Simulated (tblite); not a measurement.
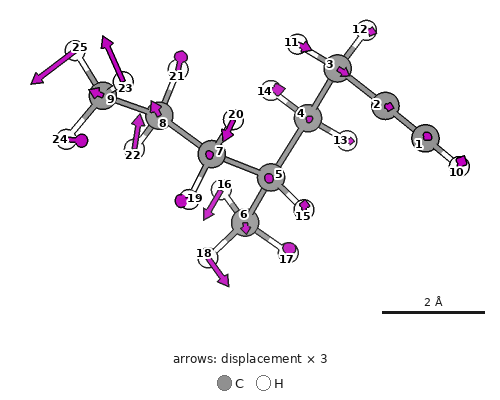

This is a relaxation of C₉H₁₆. The starting structure is drawn; purple arrows show the displacements, 3 times their true length. The two geometries are superimposed by the best rigid fit.

The picture is a ball-and-stick view, seen from a free direction.

Computed with tblite, GFN2-xTB geometry optimisation, gas phase. 

Q: Atoms of which element are displaced furthest, and by how much?

A: Hydrogen: up to 0.37 Å, against 0.13 Å for carbon.

Q: What happened in the run?

A: The largest move after the best rigid fit is that of H25, 0.37 Å. By element the largest moves are H 0.37 Å, C 0.13 Å. Near-neighbour distances that change, for instance: C8–H22 1.127 → 1.091 Å, C9–H24 1.120 → 1.088 Å, C7–C8 1.499 → 1.528 Å, C1–C2 1.222 → 1.197 Å. Among the angles between lasting bonds that change: C4–C5–H15 114.1° → 107.4°, C7–C8–H21 114.8° → 110.2°, H16–C6–H17 112.6° → 108.0°. Among other motions, groups turn about C8–C9 by about 25°. Over 58 geometry steps the energy falls by 0.491 eV. The run took 0.47 s on 1 thread of Arm Neoverse V1 (shared host).
